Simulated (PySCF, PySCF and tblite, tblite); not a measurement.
# C₅H₈F₂: telling isomers apart by computed NMR, part 3 of 3

PySCF and tblite. Atoms count from 0. The steps go on from the part before.

## 12. Shieldings, isomer A, conformer 2: LC-wPBE/pcSseg-1 in dimethylsulfoxide

What the job is given:

```
{"job": {"xc": "LC-wPBE", "basis": "pcSseg-1", "solvent": "dimethylsulfoxide", "kind": "nmr", "pop": false}, "charge": 0, "multiplicity": 1}
C      1.827641    -0.495353     0.579167
C      0.931256    -0.419648    -0.662030
C      0.130910     0.851549    -0.664322
C     -1.119661     0.943614    -0.243636
F     -1.740441     2.137956    -0.279585
C     -2.025978    -0.119596     0.301394
F     -1.327886    -0.936085     1.152236
H      1.215390    -0.506822     1.480538
H      2.426692    -1.405269     0.548122
H      2.496332     0.364871     0.620560
H      0.267235    -1.288473    -0.680149
H      1.555643    -0.449658    -1.560451
H      0.635665     1.751905    -0.997265
H     -2.839913     0.339183     0.872218
H     -2.437298    -0.760184    -0.488709
```

The program printed:

```text
coarse grid: 12568 points
cycle   1  E = -394.5695904454  dE =  1.079e+00  |g| = 7.096e-01  |ddm| = 3.244e+00
cycle   2  E = -394.5833576632  dE = -1.377e-02  |g| = 7.480e-01  |ddm| = 7.831e-01
cycle   3  E = -394.6642226963  dE = -8.087e-02  |g| = 4.843e-02  |ddm| = 3.912e-01
cycle   4  E = -394.6647392510  dE = -5.166e-04  |g| = 1.792e-02  |ddm| = 5.607e-02
cycle   5  E = -394.6648248815  dE = -8.563e-05  |g| = 6.926e-03  |ddm| = 2.279e-02
cycle   6  E = -394.6648334356  dE = -8.554e-06  |g| = 1.396e-03  |ddm| = 6.508e-03
final grid: 122224 points
cycle   7  E = -394.7376807151  dE = -6.100e-05  |g| = 1.273e-02  |ddm| = 2.862e-02
cycle   8  E = -394.7376784710  dE =  2.244e-06  |g| = 1.391e-02  |ddm| = 1.508e-02
cycle   9  E = -394.7377041428  dE = -2.567e-05  |g| = 4.817e-04  |ddm| = 6.644e-03
cycle  10  E = -394.7377042061  dE = -6.332e-08  |g| = 2.632e-04  |ddm| = 6.607e-04
cycle  11  E = -394.7377042113  dE = -5.240e-09  |g| = 4.717e-05  |ddm| = 2.503e-04
cycle  12  E = -394.7377042122  dE = -8.218e-10  |g| = 2.490e-05  |ddm| = 7.004e-05
converged SCF energy = -394.7377042122

GIAO shielding tensors (ppm)
atom      isotropic    diamagn.    paramagn.     s11        s22        s33       span
  0 C      172.914     247.667     -74.753    158.099    170.367    190.277     32.178
  1 C      170.007     247.275     -77.268    159.163    173.234    177.624     18.461
  2 C       66.191     259.662    -193.471    -40.019     80.710    157.881    197.900
  3 C       22.014     255.806    -233.792    -83.042     71.302     77.781    160.823
  4 F      302.820     475.100    -172.281    244.393    316.598    347.467    103.073
  5 C      106.176     240.580    -134.404     74.401     85.929    158.198     83.797
  6 F      440.929     478.112     -37.183    404.350    417.256    501.181     96.831
  7 H       30.753      30.914      -0.161     25.842     30.872     35.544      9.703
  8 H       30.459      28.973       1.487     26.072     27.273     38.033     11.960
  9 H       30.525      29.788       0.737     26.523     28.434     36.618     10.095
 10 H       29.415      32.136      -2.721     25.766     28.671     33.808      8.042
 11 H       29.759      30.140      -0.381     24.999     27.624     36.654     11.655
 12 H       25.562      31.636      -6.075     23.303     25.312     28.070      4.767
 13 H       26.372      26.457      -0.085     22.124     26.347     30.644      8.520
 14 H       25.885      27.366      -1.481     22.732     25.012     29.910      7.177
```

It took 20 s on 1 thread of Arm Neoverse V1, shared host.

Key values: HOMO -9.86 eV, LUMO 2.57 eV; dipole 1.36 D.

## 13. Single-point energy, isomer A, conformer 2: OPBE/6-31+G* in dimethylsulfoxide

Changed since step 12:

```diff
@@ -1,2 +1,2 @@
-{"job": {"xc": "LC-wPBE", "basis": "pcSseg-1", "solvent": "dimethylsulfoxide", "kind": "nmr", "pop": false}, "charge": 0, "multiplicity": 1}
+{"job": {"xc": "OPBE", "basis": "6-31+G*", "solvent": "dimethylsulfoxide", "kind": "sp"}, "charge": 0, "multiplicity": 1}
 C      1.827641    -0.495353     0.579167
```

The program printed:

```text
coarse grid: 12568 points
cycle   1  E = -394.7806623076  dE =  6.141e-01  |g| = 6.683e-01  |ddm| = 4.710e+00
cycle   2  E = -394.5936646710  dE =  1.870e-01  |g| = 1.150e+00  |ddm| = 3.955e+00
cycle   3  E = -394.8691000599  dE = -2.754e-01  |g| = 1.808e-01  |ddm| = 3.005e+00
cycle   4  E = -394.8769343973  dE = -7.834e-03  |g| = 5.764e-02  |ddm| = 4.062e-01
cycle   5  E = -394.8775956524  dE = -6.613e-04  |g| = 2.415e-02  |ddm| = 1.347e-01
cycle   6  E = -394.8777282363  dE = -1.326e-04  |g| = 4.481e-03  |ddm| = 4.095e-02
cycle   7  E = -394.8777324027  dE = -4.166e-06  |g| = 1.540e-03  |ddm| = 1.360e-02
final grid: 122224 points
cycle   8  E = -394.8265272505  dE = -1.006e-04  |g| = 1.358e-02  |ddm| = 2.224e-01
cycle   9  E = -394.8264914434  dE =  3.581e-05  |g| = 1.848e-02  |ddm| = 6.962e-02
cycle  10  E = -394.8265713450  dE = -7.990e-05  |g| = 1.711e-03  |ddm| = 4.140e-02
cycle  11  E = -394.8265719875  dE = -6.425e-07  |g| = 4.454e-04  |ddm| = 2.867e-03
cycle  12  E = -394.8265720231  dE = -3.561e-08  |g| = 1.415e-04  |ddm| = 9.915e-04
cycle  13  E = -394.8265720270  dE = -3.908e-09  |g| = 2.861e-05  |ddm| = 3.553e-04
cycle  14  E = -394.8265720272  dE = -1.257e-10  |g| = 1.602e-05  |ddm| = 9.286e-05
converged SCF energy = -394.8265720272
```

Wall time 7.7 s (1 thread of Arm Neoverse V1, shared host).

Key values: HOMO -5.87 eV, LUMO -0.76 eV; dipole 1.34 D.

## 14. Boltzmann average, isomer A: properties at LC-wPBE/pcSseg-1 in dimethylsulfoxide

What the job is given:

```
{"job": {"study": "conf", "smiles": "CC/C=C(/F)CF", "search": {"seed": 9213, "n_embed": 90, "ff_keep": 18, "window": 2.5, "nmax": 6, "temps": [250, 298.15, 350], "t_ref": 298.15, "order": 0.001}, "level": {"nmr": {"xc": "LC-wPBE", "basis": "pcSseg-1", "solvent": "dimethylsulfoxide"}, "sp": {"xc": "OPBE", "basis": "6-31+G*", "solvent": "dimethylsulfoxide"}, "alter": {"geometry": "GFN1-xTB"}, "change": "LC-wPBE/pcSseg-1; solvent dimethylsulfoxide; energies OPBE/6-31+G*; GFN1-xTB geometries"}, "kind": "conf"}, "charge": 0, "multiplicity": 1}
C     -2.035875    -0.225843    -0.747091
C     -0.544706     0.051325    -0.957751
C     -0.002321     0.920611     0.139754
C      1.010799     0.602841     0.928013
F      1.384823     1.467837     1.890780
C      1.883362    -0.617060     0.935510
F      2.242545    -0.947519    -0.344932
H     -2.417685    -0.837781    -1.564248
H     -2.194623    -0.756746     0.192048
H     -2.598045     0.708093    -0.717603
H     -0.410522     0.565685    -1.915798
H      0.001402    -0.893793    -1.006149
H     -0.496190     1.874909     0.290627
H      2.801419    -0.414269     1.496531
H      1.371203    -1.490300     1.358397
```

The program printed:

```text
conformer  sym    E(xTB)   E(DFT)   G(298.15 K)  weight  dipole/D
    1     C1      0.000    0.000    0.000   0.6713    1.559
    2     C1      0.055    0.267    0.423   0.3287    1.344

mean shielding (ppm) by class
class atoms           250 K   298.15 K      350 K
  0 C  0            174.403    174.355    174.316
  1 C  1            170.207      170.2    170.195
  2 C  2             65.976     65.983     65.989
  3 C  3             22.695     22.673     22.655
  4 F  4            302.086     302.11    302.129
  5 C  5            106.418     106.41    106.404
  6 F  6             438.72    438.792    438.849
  7 H  7,8,9         30.581     30.581     30.581
  8 H  10,11         29.495     29.498       29.5
  9 H  12            25.701     25.696     25.693
 10 H  13,14         26.146     26.145     26.145
```

Run time: 56 s. Hardware: 1 thread of Arm Neoverse V1, shared host. This counts the runs that the step sums up.

Against the first level, at 298 K (shieldings, ppm; largest changes first):

```csv
atoms,PBE0/pcSseg-1 in acetonitrile,LC-wPBE/pcSseg-1 in dimethylsulfoxide,change
F4,284.6,302.1,+17.6
F6,425.9,438.8,+12.9
C1,164.0,170.2,+6.2
C0,170.0,174.4,+4.3
C2,62.5,66.0,+3.5
C5,103.2,106.4,+3.3
C3,21.2,22.7,+1.5
"H13, H14",26.06,26.14,+0.09
"H10, H11",29.43,29.50,+0.06
H12,25.74,25.70,-0.04
```

Weights: from PBE0/pcSseg-1 in acetonitrile energies 1: 49 %, 2: 51 %; from OPBE/6-31+G* in dimethylsulfoxide energies 1: 67 %, 2: 33 % (with a dispersion term where the level has one and the same thermal terms, so they don't follow from the SCF energies alone). Times: 47 s and 56 s.

## 15. Assigning the signals

What the job is given:

```
{"job": {"study": "set", "relation": "E/Z isomers", "members": [{"smiles": "[CH3:1][CH2:2]/[CH:3]=[C:4](/[F:5])[CH2:6][F:7]"}, {"smiles": "[CH3:1][CH2:2]/[CH:3]=[C:4](\\[F:5])[CH2:6][F:7]"}], "charge": 0, "search": {"seed": 9213, "n_embed": 90, "ff_keep": 18, "window": 2.5, "nmax": 6, "temps": [250, 298.15, 350], "t_ref": 298.15, "order": 0.001}, "level": {"nmr": {"xc": "PBE0", "basis": "pcSseg-1", "solvent": "acetonitrile"}}, "dp4": {"C": [2.5, 10], "H": [0.2, 10]}, "second_levels": [{"nmr": {"xc": "LC-wPBE", "basis": "pcSseg-1", "solvent": "dimethylsulfoxide"}, "wide": true, "sp": {"xc": "OPBE", "basis": "6-31+G*", "solvent": "dimethylsulfoxide"}, "alter": {"geometry": "GFN1-xTB"}, "change": "LC-wPBE/pcSseg-1; solvent dimethylsulfoxide; energies OPBE/6-31+G*; GFN1-xTB geometries"}], "kind": "set"}, "charge": 0, "multiplicity": 1}
C     -2.061287    -0.197335    -0.757956
C     -0.555223     0.003338    -0.917427
C     -0.019722     0.882818     0.162528
C      1.021647     0.607601     0.929896
F      1.391685     1.494868     1.892086
C      1.914987    -0.598293     0.902598
F      2.380263    -0.850282    -0.366415
H     -2.443673    -0.824428    -1.559101
H     -2.282804    -0.677494     0.192477
H     -2.581268     0.757267    -0.789553
H     -0.358131     0.480477    -1.881450
H     -0.047995    -0.960665    -0.916223
H     -0.537578     1.818646     0.321404
H      2.788264    -0.425053     1.539074
H      1.386421    -1.503475     1.226150
```

The program printed:

```text
isomer  G rel   conformers  SMILES
A     2.042      2   CC/C=C(/F)CF
B     0.000      2   CC/C=C(\F)CF

signals of isomer A at the second level: probabilities [0.99998, 2e-05]
```

The 2 candidates (E/Z isomers), with energies and dipoles from their ensembles above, at 298 K; shieldings at PBE0/pcSseg-1 in acetonitrile:

```csv
isomer,SMILES,conformers,ΔE,ΔG,μ rms (D)
A,CC/C=C(/F)CF,2,2.17,2.04,1.78
B,CC/C=C(\F)CF,2,0.00,0.00,0.33
```

Energies in kcal/mol.

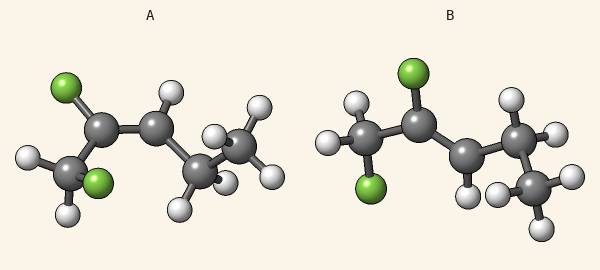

The leading conformer of each candidate.

The signals of isomer A, computed at a second level (LC-wPBE/pcSseg-1 in dimethylsulfoxide on GFN1-xTB geometries), stand in for a spectrum. The test takes 5 C values, 6 H values (hydrogens on carbon alone). Each candidate's shieldings are matched to them by assigned atoms (like hydrogens of one group may swap) by a straight-line fit, or by a shift alone where signals are few or close (slope 1; a small slope inflates the errors), and the errors are weighed by Student-t tails (C: width 2.5 ppm, H: width 0.2 ppm).

```csv
candidate,C slope,C mean error,C largest,H slope,H mean error,H largest,P(C),P(H),P(all)
A,0.98,0.7,1.1,1.00,0.04,0.09,98.8,99.8,100.0
B,0.95,2.4,5.8,0.90,0.21,0.43,1.2,0.2,0.0
```

Errors in ppm, probabilities in per cent.

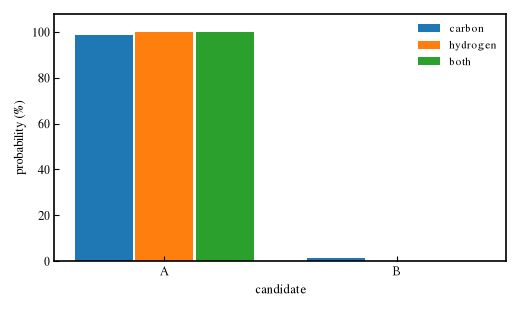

Probabilities for the signals of isomer A.

## 16. What came out

This closing draws on all 3 parts.

```
                                                                   quantity                                                value
                                                       conformers, isomer A  2; the first in weight is no. 2 (C1), 51 % at 298 K
                                          root-mean-square dipole, isomer A                                               1.78 D
              averaged ¹³C shifts, isomer A (PBE0/pcSseg-1 in acetonitrile)                   166.7, 125.4, 84.7, 23.9, 17.8 ppm
               averaged ¹H shifts, isomer A (PBE0/pcSseg-1 in acetonitrile)                           5.95, 5.63, 2.26, 1.10 ppm
              averaged ¹⁹F shifts, isomer A (PBE0/pcSseg-1 in acetonitrile)                                   -109.9, -251.2 ppm
                                                       conformers, isomer B  2; the first in weight is no. 1 (C1), 98 % at 298 K
                                          root-mean-square dipole, isomer B                                               0.33 D
              averaged ¹³C shifts, isomer B (PBE0/pcSseg-1 in acetonitrile)                   165.0, 115.1, 83.7, 22.2, 17.3 ppm
               averaged ¹H shifts, isomer B (PBE0/pcSseg-1 in acetonitrile)                           5.48, 5.31, 2.38, 1.12 ppm
              averaged ¹⁹F shifts, isomer B (PBE0/pcSseg-1 in acetonitrile)                                   -137.1, -269.6 ppm
                                                      lowest in free energy                                             isomer B
signals of A (LC-wPBE/pcSseg-1 in dimethylsulfoxide on GFN1-xTB geometries)                                    best fit A, 100 %
```

Conformer 2 leads for isomer A with 51 % at 298 K, and its share goes from 52 % at 250 K to 51 % at 350 K. xTB puts no. 1 lowest, DFT no. 2. Among conformers of isomer A over 5 %, H12 differs by 0.20 ppm, while the average moves by 0.00 ppm from 250 to 350 K. At 298 K conformer 1 holds 98 % of the ensemble for isomer B (99 % at 250 K, 98 % at 350 K). Between PBE0/pcSseg-1 in acetonitrile and LC-wPBE/pcSseg-1 in dimethylsulfoxide, F4 of isomer A changes most, by 17.6 ppm of raw shielding (the geometries differ too); the energies behind the two averages rank different conformers first. The test names the right isomer, A, with 100 %. The stand-in spectrum is computed, so it shares conformers and some errors with the candidates; a measured one would test harder.
